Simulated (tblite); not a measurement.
# GFN2-xTB run of C2H4BN (SMILES BN=C=C)

Aim: a structure relaxation of C2H4BN. Input form: a Python script.

The results are computed with tblite 0.8.0.

14 further runs of the same task are left out: 14 set aside as unsound or not needed.

## (1) The molecule

C2H4BN has 8 atoms, charge 0, and is taken as a singlet. As SMILES, `BN=C=C`. Geometry: relaxed at GFN2-xTB. The run starts from this shape.

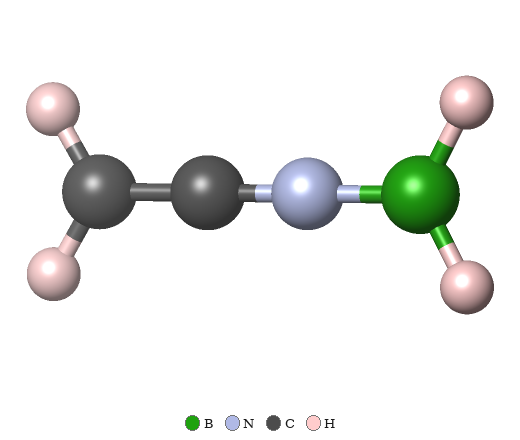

The structure, seen from a chosen angle (boron green, nitrogen light blue, carbon dark grey, hydrogen pink).

## (2) A structure relaxation at GFN2-xTB

Contents of molecule.xyz:

```xyz
8

B     -0.730910     1.672360    -0.636670
N     -0.219940     0.497190    -0.190840
C      0.233130    -0.538160     0.205830
C      0.726000    -1.659700     0.633440
H     -0.922370     1.797890    -1.785270
H     -0.959380     2.511880     0.146780
H      0.951950    -2.457750    -0.049910
H      0.921520    -1.823710     1.676640
```

Contents of calc.py:

```python
# GFN2-xTB geometry optimisation
import json
import numpy as np
from tblite.interface import Calculator
from tblite.interface import symbols_to_numbers
from scipy.optimize import minimize

symbols = list(map(str, np.loadtxt("molecule.xyz", skiprows=2, usecols=0, dtype=str, ndmin=1)))
numbers = np.array(symbols_to_numbers(symbols))
positions = np.loadtxt("molecule.xyz", skiprows=2, usecols=(1, 2, 3), ndmin=2) / 0.5291772

calc = Calculator("GFN2-xTB", numbers, positions, charge=0, uhf=0)
calc.set("verbosity", 0)
calc.set("accuracy", 0.01)
last, frames, energies, grads = [None], [], [], []

def fun(x):
    calc.update(x.reshape(-1, 3))
    last[0] = calc.singlepoint(last[0])
    return float(last[0].get('energy')), last[0].get('gradient').ravel()

def show(x):
    e, g = fun(x)
    frames.append(x.reshape(-1, 3).tolist())
    energies.append(e)
    grads.append(g.reshape(-1, 3).tolist())
    print(f"{len(energies) - 1:4d} {e:16.9f} {np.abs(g).max():12.3e} {np.linalg.norm(g):12.3e}")

print("step      energy/Eh       max grad     grad norm")
show(positions.ravel())
opt = minimize(fun, positions.ravel(), jac=True, method="BFGS", callback=show, options={"gtol": 3e-05, "maxiter": 500})
print("converged:", opt.success, "-", opt.message)
fun(opt.x)
wfn = last[0]
final = opt.x.reshape(-1, 3)
print("final geometry (angstrom)")
for s, p in zip(symbols, final * 0.529177210903):
    print(f"{s:<2} {p[0]:12.6f} {p[1]:12.6f} {p[2]:12.6f}")
print(f"E(total): {wfn.get('energy') * 627.5095:.8f} kcal/mol")
eps = np.atleast_2d(wfn.get("orbital-energies")) * 27.211386
occ = np.atleast_2d(wfn.get("orbital-occupations"))
filled = occ.sum(axis=0) if eps.shape[0] == 1 else occ[0]
homo = np.nonzero(filled > 0.5)[0].max()
print(f"HOMO {eps[0, homo]:.4f} eV")
if homo + 1 < eps.shape[1]:
    print(f"LUMO {eps[0, homo + 1]:.4f} eV, gap {eps[0, homo + 1] - eps[0, homo]:.4f} eV")
mu = wfn.get("dipole") * 2.541746
print(f"dipole: {np.linalg.norm(mu):.4f} D, components " + " ".join(f"{c:.4f}" for c in mu))
q = wfn.get("charges")
print("Charges:", " ".join(f"{s}{i + 1}={c:+.4f}" for i, (s, c) in enumerate(zip(symbols, q))))
out = {k: np.asarray(wfn.get(k)).tolist() for k in ("energy", "gradient", "charges", "dipole", "orbital-energies", "orbital-occupations")}
out.update(symbols=symbols, positions=(positions * 0.529177210903).tolist(), final=final.tolist(), frames=frames, step_energies=energies, grads=grads, success=bool(opt.success))
json.dump(out, open("results.json", "w"))
```

Started as:

```sh
$ python calc.py
```

Log:

```text
step      energy/Eh       max grad     grad norm
   0    -10.451139435    6.117e-04    9.861e-04
   1    -10.451140010    3.925e-04    8.085e-04
   2    -10.451140491    3.745e-04    6.993e-04
   3    -10.451140900    2.823e-04    5.104e-04
   4    -10.451141393    1.015e-04    2.191e-04
   5    -10.451141461    1.341e-04    2.130e-04
   6    -10.451141565    1.650e-04    2.473e-04
   7    -10.451141731    1.792e-04    3.018e-04
   8    -10.451141972    1.615e-04    3.338e-04
   9    -10.451142157    1.417e-04    2.753e-04
  10    -10.451142260    7.396e-05    1.876e-04
  11    -10.451142312    7.282e-05    1.431e-04
  12    -10.451142345    5.919e-05    1.159e-04
  13    -10.451142366    3.687e-05    8.149e-05
  14    -10.451142375    2.780e-05    5.804e-05
converged: True - Optimization terminated successfully.
final geometry (angstrom)
B     -0.731228     1.672874    -0.635630
N     -0.219376     0.498135    -0.189172
C      0.234334    -0.538021     0.204481
C      0.725942    -1.660712     0.631060
H     -0.922106     1.795941    -1.784548
H     -0.960218     2.513666     0.146873
H      0.953133    -2.461067    -0.048726
H      0.919520    -1.820814     1.675662
E(total): -6558.19112640 kcal/mol
HOMO -10.1958 eV
LUMO -6.2149 eV, gap 3.9809 eV
dipole: 1.3174 D, components 0.4990 -1.1398 0.4330
Charges: B1=+0.2243 N2=-0.1375 C3=+0.0950 C4=-0.1467 H5=-0.0852 H6=-0.0852 H7=+0.0676 H8=+0.0676
```

It took 1 s on 1 thread of Intel Xeon at 2.70GHz, shared host.

Step by step:

```
step  energy from the first frame kept (eV)  largest force (eV/Å)
   0                                 0.0000                0.0376
   1                                 0.0000                0.0273
   2                                 0.0000                0.0212
   3                                 0.0000                0.0158
   4                                -0.0001                0.0059
   5                                -0.0001                0.0075
   6                                -0.0001                0.0088
   7                                -0.0001                0.0095
   8                                -0.0001                0.0084
   9                                -0.0001                0.0073
  10                                -0.0001                0.0038
  11                                -0.0001                0.0042
  12                                -0.0001                0.0035
  13                                -0.0001                0.0020
  14                                -0.0001                0.0015
```

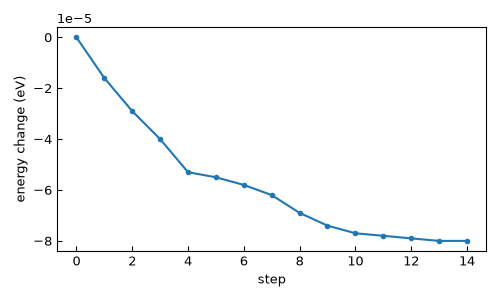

Energy along the run.

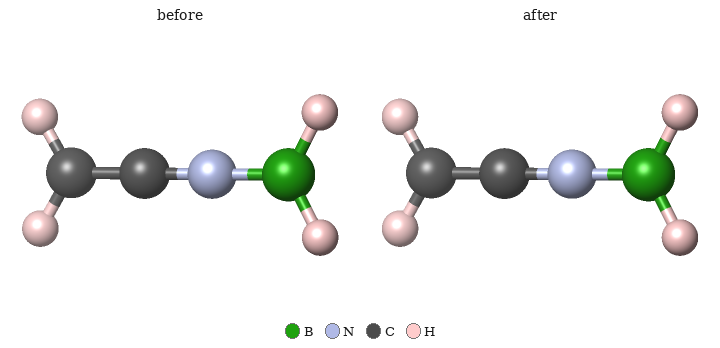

Before and after, at one scale.

After the run. Bond lengths: B1–N2 1.357 Å, N2–C3 1.198 Å, C3–C4 1.298 Å, B1–H5 1.171 Å, B1–H6 1.171 Å, C4–H7 1.074 Å, C4–H8 1.074 Å. Angles: B1–N2–C3 179.9°, N2–C3–C4 180.0°, N2–B1–H5 118.4°, N2–B1–H6 118.4°, C3–C4–H7 121.1°, C3–C4–H8 121.1°, H5–B1–H6 123.2°, H7–C4–H8 117.8°.

## (3) Outcome

Level: GFN2-xTB.

| quantity | value |
| --- | --- |
| total energy at the end | -10.45114 Eh |
| dipole moment | 1.32 D |
| HOMO energy | -10.20 eV |
| LUMO energy | -6.21 eV |
| HOMO–LUMO gap | 3.98 eV |

**Reading.** At the final geometry: Bond lengths: B1–N2 1.357 Å, N2–C3 1.198 Å, C3–C4 1.298 Å, B1–H5 1.171 Å, B1–H6 1.171 Å, C4–H7 1.074 Å, C4–H8 1.074 Å. Angles: B1–N2–C3 179.9°, N2–C3–C4 180.0°, N2–B1–H5 118.4°, N2–B1–H6 118.4°, C3–C4–H7 121.1°, C3–C4–H8 121.1°, H5–B1–H6 123.2°, H7–C4–H8 117.8°. The optimisation took 14 steps and changed the energy by -0.000 eV. Mulliken charges run from -0.15 on C4 to +0.22 on B1.
